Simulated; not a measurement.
**Run report: CF3 (charge +1), geometry relaxation**

The run: geometry relaxation of CF3, charge +1. Method and program: RKS PBE0-D4/def2-SVP.

Figures and captions count atoms from 1; the log counts them from 0 in places.

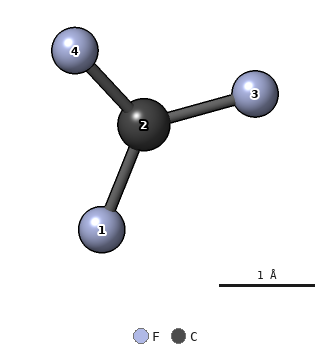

**Figure 1.** The starting structure (ball-and-stick view, seen at a tilt; atoms are numbered from 1 in the order of the input). Bond lengths as drawn: C–F 1.25 Å.

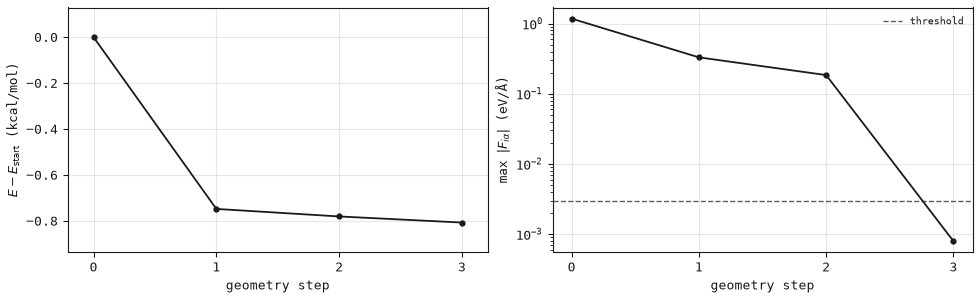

**Figure 2.** Progress of the relaxation, step by step (the first geometry is step 0 here and step 1 in the log).

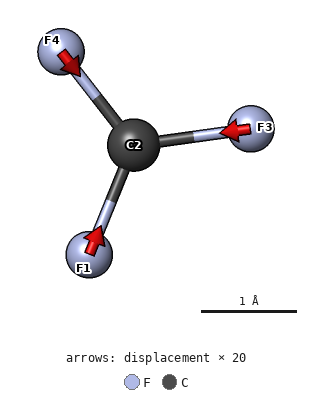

**Figure 3.** The starting structure with the displacements as red arrows, magnified 20 times (ball-and-stick view, seen at a tilt). The two geometries are laid on each other by the best rigid fit. Over 3 geometry steps the energy falls by 0.81 kcal/mol. The largest force component goes from 1.2 to 0.0008 eV/Å. The largest moves after the best rigid fit, 0.017 Å, are those of F1, F3 and F4. C stays in place. Among the contacts that change: C2–F3 1.245 → 1.228 Å. (Atoms are counted from 1 in the order of the input.)

The input that produced these results follows, with the program's output.

## The input
```yaml
crystal:
  periodic: [false, false, false]
  atoms:
    - { symbol: F, position_ang: [0.707503, -0.116057, 1.018175] }
    - { symbol: C, position_ang: [-0.000105, 1.4e-05, 5.0e-05] }
    - { symbol: F, position_ang: [-0.61728, -0.985799, -0.445012] }
    - { symbol: F, position_ang: [-0.090109, 1.101842, -0.573213] }
total_charge: 1
basis:
  gaussian: { orbitals: def2-SVP }
hamiltonian:
  xc: pbe0
  dispersion: d4
output:
  forces: true
relax:
  f_tol: 0.003
  max_steps: 120
```

Run as:
```bash
dft run input.yaml --threads 1 --pin off --max-ram 2560MiB --backend cpu --events-out ev --progress --plain --runs-dir out
```

## Log
```
The last accepted step is kept in [file] (removed where the run ends without a failure and the disk answers)
Engine: dft, aarch64-unknown-linux-gnu
Functional definition: PBE0
  parameter a = 0.25
  parameter kappa = 0.804
  parameter beta = 0.06672455060314922
  exchange = (1 - a)*pbe_x(kappa = kappa, mu = beta*pi^2/3) + a*exact_x
  correlation = pbe_c(beta = beta)
593 factors; integrals over basis functions are off by at most 8.9e-5 eV
mean field evaluation 1: about -9155.6221 eV, gradient 6.1e1 eV
mean field evaluation 2: about -9149.5068 eV, gradient 8.9e1 eV
mean field evaluation 4: about -9160.7948 eV, gradient 5.9e-1 eV
mean field evaluation 8: about -9160.7941 eV, gradient 8.2e-3 eV
mean field -9160.79406283 eV, -336.6529723997 hartree, gradient 1.7e-5 eV, S^2 0.000000; 0 other end points of the search recorded, 0 dependent functions left out
the calculation of the forces begins
reference -9160.79407023 eV, -336.6529726716 hartree; 16, 16 occupied and 40, 40 virtual orbitals, 593 factors
relax step   1: F+E_penalty+E_count = -9160.81862374 eV  Δ(F+E_penalty+E_count) = +0.000e0 eV  max|allowed force component| = 1.178e0 eV/Å  Δτ_max = 0.0000 Å  (21 SCF iters, accepted)
these checks for a lower state are left out or cut short: starts, cluster_reference, orbital_swaps, neighbouring_geometries, increment
593 factors; integrals over basis functions are off by at most 8.5e-5 eV
mean field evaluation 16: about -9160.8265 eV, gradient 4.6e-2 eV
mean field -9160.82646502 eV, -336.6541631582 hartree, gradient 7.3e-5 eV, S^2 0.000000; 0 other end points of the search recorded, 0 dependent functions left out
the calculation of the forces begins
reference -9160.82647241 eV, -336.6541634297 hartree; 16, 16 occupied and 40, 40 virtual orbitals, 593 factors
relax step   2: F+E_penalty+E_count = -9160.85105192 eV  Δ(F+E_penalty+E_count) = -3.243e-2 eV  max|allowed force component| = 3.305e-1 eV/Å  Δτ_max = 0.0126 Å  (22 SCF iters, accepted)
these checks for a lower state are left out or cut short: starts, cluster_reference, orbital_swaps, neighbouring_geometries, increment
593 factors; integrals over basis functions are off by at most 8.4e-5 eV
mean field -9160.82787612 eV, -336.6542150154 hartree, gradient 7.9e-5 eV, S^2 0.000000; 0 other end points of the search recorded, 0 dependent functions left out
the calculation of the forces begins
reference -9160.82788351 eV, -336.6542152868 hartree; 16, 16 occupied and 40, 40 virtual orbitals, 593 factors
relax step   3: F+E_penalty+E_count = -9160.85247270 eV  Δ(F+E_penalty+E_count) = -1.421e-3 eV  max|allowed force component| = 1.847e-1 eV/Å  Δτ_max = 0.0081 Å  (23 SCF iters, accepted)
these checks for a lower state are left out or cut short: starts, cluster_reference, orbital_swaps, neighbouring_geometries, increment
593 factors; integrals over basis functions are off by at most 8.4e-5 eV
mean field -9160.82903019 eV, -336.6542574265 hartree, gradient 8.0e-5 eV, S^2 0.000000; 0 other end points of the search recorded, 0 dependent functions left out
the calculation of the forces begins
reference -9160.82903757 eV, -336.6542576979 hartree; 16, 16 occupied and 40, 40 virtual orbitals, 593 factors
relax step   4: F+E_penalty+E_count = -9160.85362620 eV  Δ(F+E_penalty+E_count) = -1.154e-3 eV  max|allowed force component| = 7.954e-4 eV/Å  Δτ_max = 0.0073 Å  (22 SCF iters, accepted)
593 factors; integrals over basis functions are off by at most 8.4e-5 eV
mean field evaluation 32: about -9150.8387 eV, gradient 8.5e1 eV
mean field -9160.82903019 eV, -336.6542574265 hartree, gradient 8.0e-5 eV, S^2 0.000000; 1 other end points of the search recorded, 0 dependent functions left out
the calculation of the forces begins
reference -9160.82903757 eV, -336.6542576979 hartree; 16, 16 occupied and 40, 40 virtual orbitals, 593 factors
Total energy: -9160.85363359 eV, -336.6551615847 hartree
Atom 0 at     0.697730    -0.114484     1.004175 Å, force    -0.000266    -0.000081     0.000109 eV/Å
Atom 1 at    -0.000021     0.000002     0.000008 Å, force     0.000795     0.000030    -0.000244 eV/Å
Atom 2 at    -0.608781    -0.972167    -0.438856 Å, force    -0.000202     0.000129     0.000111 eV/Å
Atom 3 at    -0.088919     1.086648    -0.565327 Å, force    -0.000327    -0.000078     0.000024 eV/Å
Dipole moment:    -0.000032    -0.000000     0.000004 e Å
```

## Trajectory as extended XYZ (Å, eV, eV/Å), 4 frames, from step=1 to step=4
```
4
Properties=species:S:1:pos:R:3:forces:R:3 step=1 energy=-9160.81862
F     0.7075   -0.1161    1.0182   -0.7574   0.1235  -1.0875
C    -0.0001    0.0000    0.0001    0.0033  -0.0011  -0.0019
F    -0.6173   -0.9858   -0.4450    0.6596   1.0556   0.4768
F    -0.0901    1.1018   -0.5732    0.0946  -1.1780   0.6127
4
Properties=species:S:1:pos:R:3:forces:R:3 step=2 energy=-9160.85105
F     0.7001   -0.1148    1.0081   -0.2038   0.0320  -0.3081
C     0.0006   -0.0002   -0.0005   -0.0205   0.0064   0.0154
F    -0.6113   -0.9757   -0.4403    0.1910   0.2921   0.1275
F    -0.0895    1.0908   -0.5673    0.0333  -0.3305   0.1652
4
Properties=species:S:1:pos:R:3:forces:R:3 step=3 energy=-9160.85247
F     0.6995   -0.1150    1.0025   -0.0489   0.0160   0.0629
C    -0.0058    0.0017    0.0042    0.1847  -0.0544  -0.1340
F    -0.6067   -0.9725   -0.4401   -0.0725   0.0007   0.0367
F    -0.0870    1.0858   -0.5666   -0.0633   0.0377   0.0343
4
Properties=species:S:1:pos:R:3:forces:R:3 step=4 energy=-9160.85363
F     0.6977   -0.1145    1.0042   -0.0003  -0.0001   0.0001
C     0.0000    0.0000    0.0000    0.0008   0.0000  -0.0002
F    -0.6088   -0.9722   -0.4389   -0.0002   0.0001   0.0001
F    -0.0889    1.0866   -0.5653   -0.0003  -0.0001   0.0000
```

## Summary

| quantity | value |
| --- | --- |
| outcome | converged |
| total energy | −9160.8536 eV |
| mean-field energy | −9160.8290 eV |
| largest force (length of the vector) at the end | 0.001 eV/Å |
| hardware | 1 thread of Arm Neoverse N1, 98 GiB of memory available, shared host |
| wall time | 8.5 s |
| peak memory | 0.1 GiB |
